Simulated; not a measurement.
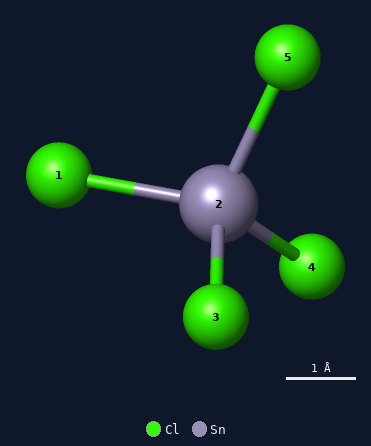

Figure 1. The input geometry (ball-and-stick view, seen at a tilt; atoms are numbered from 1 in the order of the input). Sticks mark near contacts. Bond lengths as drawn: Cl–Sn 2.51 Å.

SnCl₄ (charge −1): single-point calculation

- system: SnCl₄, charge −1, multiplicity 2
- method: PBE/def2-SVP, UKS, core potentials def2-SVP

The geometry was optimised with r2SCAN/def2-SVP.

Input file
```yaml
crystal:
  periodic: [false, false, false]
  atoms:
    - symbol: Cl
      position_ang: [-1.203304, -0.177437, 2.195595]
    - symbol: Sn
      position_ang: [0.000002, 0.000004, 0.000009]
    - symbol: Cl
      position_ang: [2.083565, -1.397681, 0.072472]
    - symbol: Cl
      position_ang: [-1.494495, -0.820951, -1.841862]
    - symbol: Cl
      position_ang: [0.614232, 2.396055, -0.426224]
basis:
  gaussian:
    orbitals: def2-SVP
total_charge: -1
magnetization:
  spin_polarized: true
  initial_magnetization: 1
hamiltonian:
  xc: pbe
```

Hardware: 1 thread of Arm Neoverse V1, 24 GiB of memory available, shared host.

Command:
```bash
dft run run.yaml --threads 1 --pin off --max-ram 3480MiB --events-out events.jsonl --progress --plain --runs-dir runs
```

Output
```
Functional definition: PBE
  name "PBE"
  parameter kappa = 0.804
  parameter beta = 0.06672455060314922
  exchange = pbe_x(kappa = kappa, mu = beta*pi^2/3)
  correlation = pbe_c(beta = beta)
1071 factors; their error is unknown
mean field evaluation 1: about -55892.0544 eV, gradient 1.2e1 eV
mean field evaluation 2: about -55889.6720 eV, gradient 2.3e1 eV
mean field evaluation 4: about -55892.9118 eV, gradient 3.0e-1 eV
mean field evaluation 8: about -55892.8557 eV, gradient 1.1e-2 eV
mean field -55892.85574056 eV, -2054.0245629273 hartree, gradient 3.2e-5 eV, S^2 0.750669; 0 other end points of the search recorded, 0 dependent functions left out
reference -55892.85577709 eV, -2054.0245642699 hartree; 46, 45 occupied and 52, 53 virtual orbitals, 1071 factors
Total energy: -55892.85577709 eV, -2054.0245642699 hartree
```

Results in brief

| quantity | value |
| --- | --- |
| outcome | converged |
| total energy | −2054.024564 hartree |
| basis functions | 98 |
| ⟨S²⟩ | 0.751 |
| SCF solution under orbital rotations | stable |
| wall time | 4.8 s |
| peak memory | 0.16 GiB |
